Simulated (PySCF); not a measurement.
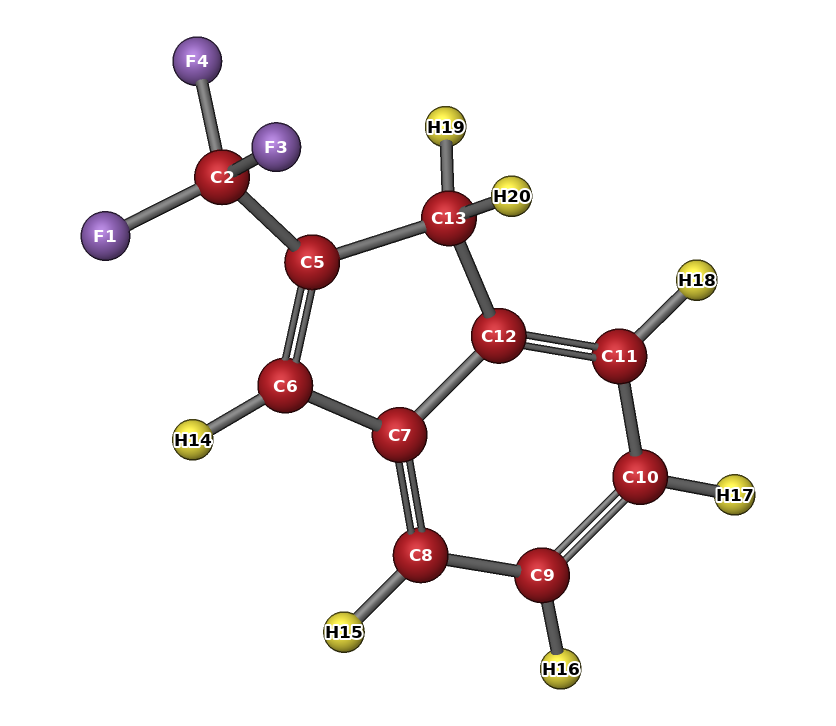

The questions are on isotropic NMR shieldings of the H atoms. The computed structure is the end point of a PBE0-D3(BJ)/def2-SVP optimisation. No frequency run is at hand to confirm it as a minimum. Level of theory: GIAO PBE0/pcSseg-1 NMR shielding, non-relativistic, IEF-PCM chloroform (PySCF 2.14.0).

Give the isotropic NMR shieldings of the H atoms atom by atom.

| atom | σ (ppm) |
| --- | --- |
| H14 | 23.63 |
| H15 | 23.39 |
| H16 | 23.58 |
| H17 | 23.61 |
| H18 | 23.39 |
| H19 | 27.48 |
| H20 | 27.48 |

The PBE0/pcSseg-1 NMR shielding run behind this (20 atoms in its input) took 3 min of wall time on one thread (processor not recorded).
